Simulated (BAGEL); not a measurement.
**UHF/3-21G (density fitting with cc-pvqz-jkfit) run of OF (Oxygen monofluoride)**

Aim: the vertical doublet–quartet gap of OF (Oxygen monofluoride) at UHF/3-21G (density fitting with cc-pvqz-jkfit), from 2 runs. 

The results are computed with BAGEL 1.2.2.

8 further runs of the same task are left out: 8 set aside as unsound or not needed.

## (1) The structure to begin with

The species is OF (2 atoms), meant as a doublet with charge 0. As SMILES, `[O]F`. The shape is that of a PBE0-D4/def2-TZVP optimisation.

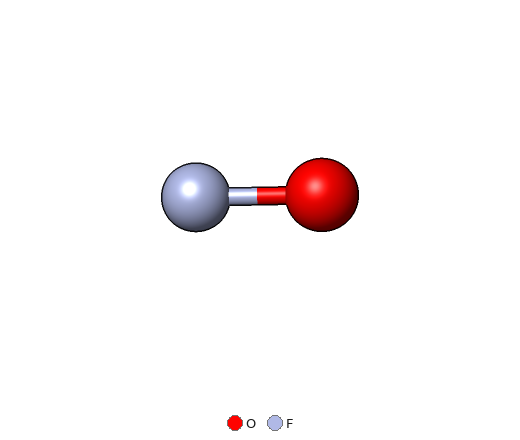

Viewed from a chosen angle; oxygen red, fluorine light blue.

## (2) A single-point energy at UHF/3-21G (density fitting with cc-pvqz-jkfit)

The input, input.json:

```json
{ "bagel": [

{
  "title": "molecule",
  "basis": "3-21g",
  "df_basis": "cc-pvqz-jkfit",
  "angstrom": true,
  "geometry": [
    { "atom": "O", "xyz": [    0.000000,    0.000000,   -0.015950 ] },
    { "atom": "F", "xyz": [    0.000000,    0.000000,    1.314400 ] }
  ]
},
{
  "title": "uhf",
  "nopen": 1
},
{
  "title": "print",
  "file": "orbitals.molden",
  "orbitals": true
}

]}
```

Launch:

```bash
BAGEL_NUM_THREADS=1 BAGEL input.json > input.out
```

Standard output:

```text
* using 1 threads per process

  ===============================================================
  ===============================================================

  *** Geometry ***

  { "atom" : "O", "xyz" : [      0.000000,      0.000000,     -0.030141 ] },
  { "atom" : "F", "xyz" : [      0.000000,      0.000000,      2.483856 ] },

  Number of auxiliary basis functions:      212

  Since a DF basis is specified, we compute 2- and 3-index integrals:
    o Being stored without compression. Storage requirement is 0.001 GB

  Number of basis functions:       18
  Number of electrons      :       17

    * METHOD: MOLECULE                             0.02

  *** Open-shell HF ***

  === Nuclear Repulsion ===
    28.6396505944

      * DIIS with orbital gradients will be used.

  === UHF iteration (3-21g) ===
      0       -173.16916773          0.04308180           0.00
      1       -173.18891263          0.01832743           0.00
      2       -173.19327108          0.01492324           0.01
      3       -173.19499467          0.00543198           0.00
      4       -173.19657034          0.00158532           0.00
      5       -173.19680117          0.00034007           0.00
      6       -173.19685461          0.00006348           0.00
      7       -173.19688630          0.00004402           0.00
      8       -173.19691492          0.00003711           0.00
      9       -173.19695686          0.00003248           0.00
     10       -173.19700311          0.00002123           0.00
     11       -173.19700155          0.00000890           0.00
     12       -173.19700335          0.00000374           0.00
     13       -173.19700347          0.00000149           0.00
     14       -173.19700347          0.00000085           0.00
     15       -173.19700348          0.00000018           0.00
     16       -173.19700348          0.00000005           0.00
     17       -173.19700348          0.00000002           0.00
     18       -173.19700348          0.00000001           0.00
    * SCF iteration converged.

    * S^2 (UHF) is 0.7644

    * Permanent dipole moment:
           (   -0.000000,    -0.000000,     0.158137) a.u.

    * METHOD: UHF                                  0.07

    * METHOD: PRINT                                0.00

  ===============================================================
```

Run time: 0.22 s. Hardware: 1 thread of Arm Neoverse V1, shared host.

## (3) The quartet, same level

The input, calc.json:

```json
{ "bagel": [

{
  "title": "molecule",
  "basis": "3-21g",
  "df_basis": "cc-pvqz-jkfit",
  "angstrom": "true",
  "geometry": [
    { "atom": "O", "xyz": [       0.000000,       0.000000,      -0.015950 ] },
    { "atom": "F", "xyz": [       0.000000,       0.000000,       1.314400 ] }
  ]
},

{ "title": "uhf", "nopen": 3 },

{ "title": "print", "file": "orbitals.molden", "orbitals": "true" }

]}
```

Launch:

```bash
BAGEL_NUM_THREADS=1 BAGEL calc.json > calc.out
```

Standard output:

```text
* using 1 threads per process

  ===============================================================
  ===============================================================

  *** Geometry ***

  { "atom" : "O", "xyz" : [      0.000000,      0.000000,     -0.030141 ] },
  { "atom" : "F", "xyz" : [      0.000000,      0.000000,      2.483856 ] },

  Number of auxiliary basis functions:      212

  Since a DF basis is specified, we compute 2- and 3-index integrals:
    o Being stored without compression. Storage requirement is 0.001 GB

  Number of basis functions:       18
  Number of electrons      :       17

    * METHOD: MOLECULE                             0.03

  *** Open-shell HF ***

  === Nuclear Repulsion ===
    28.6396505944

      * DIIS with orbital gradients will be used.

  === UHF iteration (3-21g) ===
      0       -173.00653187          0.05837932           0.00
      1       -173.04191732          0.03818473           0.00
      2       -173.05272409          0.02769843           0.00
      3       -173.05892515          0.00505881           0.00
      4       -173.06055801          0.00230927           0.00
      5       -173.06098149          0.00093140           0.00
      6       -173.06102567          0.00015898           0.00
      7       -173.06102619          0.00002494           0.00
      8       -173.06102624          0.00000768           0.00
      9       -173.06102624          0.00000209           0.00
     10       -173.06102625          0.00000072           0.00
     11       -173.06102625          0.00000036           0.00
     12       -173.06102625          0.00000022           0.00
     13       -173.06102625          0.00000010           0.00
     14       -173.06102625          0.00000002           0.00
     15       -173.06102625          0.00000000           0.00
    * SCF iteration converged.

    * S^2 (UHF) is 3.7622

    * Permanent dipole moment:
           (   -0.000000,    -0.000000,     0.510434) a.u.

    * METHOD: UHF                                  0.07

    * METHOD: PRINT                                0.00

  ===============================================================
```

Wall time 0.23 s (1 thread of Arm Neoverse V1, shared host).

## (4) Outcome

At UHF/3-21G (density fitting with cc-pvqz-jkfit):

```
                                        quantity          value
                           doublet: total energy  -173.19700 Eh
                          doublet: dipole moment         0.40 D
                                   doublet: ⟨S²⟩          0.764
                           quartet: total energy  -173.06103 Eh
                          quartet: dipole moment         1.30 D
                                   quartet: ⟨S²⟩          3.762
vertical energy of the quartet above the doublet       3.700 eV
```

What this shows: At this shape the quartet lies 3.70 eV (85 kcal/mol) above the doublet.
